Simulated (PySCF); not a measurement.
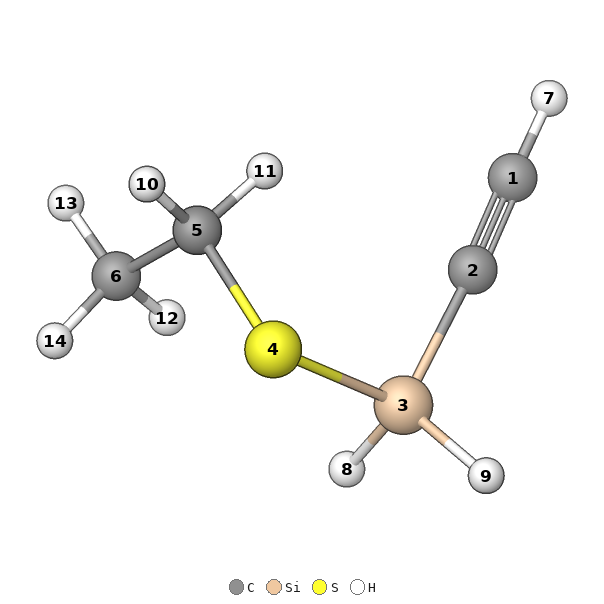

Numbered structure. The computed structure is the end point of a GFN2-xTB optimisation. No frequency run is at hand to confirm it as a minimum.

What are the angles C2–C1–H7, C2–Si3–S4, C2–Si3–H8, C2–Si3–H9, Si3–S4–C5, S4–C5–C6, S4–C5–H10, S4–C5–H11, C5–C6–H12, C5–C6–H13, C5–C6–H14, C6–C5–H10?

| angle | degrees |
| --- | --- |
| C2–C1–H7 | 178.7 |
| C2–Si3–S4 | 107.0 |
| C2–Si3–H8 | 108.6 |
| C2–Si3–H9 | 112.2 |
| Si3–S4–C5 | 102.1 |
| S4–C5–C6 | 112.6 |
| S4–C5–H10 | 104.6 |
| S4–C5–H11 | 107.7 |
| C5–C6–H12 | 110.8 |
| C5–C6–H13 | 109.8 |
| C5–C6–H14 | 110.3 |
| C6–C5–H10 | 110.8 |

Cost: the TDDFT PBE0/def2-SVPD run behind this (14 atoms in its input) took 21 s on one thread of Arm Neoverse V2, with a peak memory of 0.79 GiB. The host was shared with other jobs.
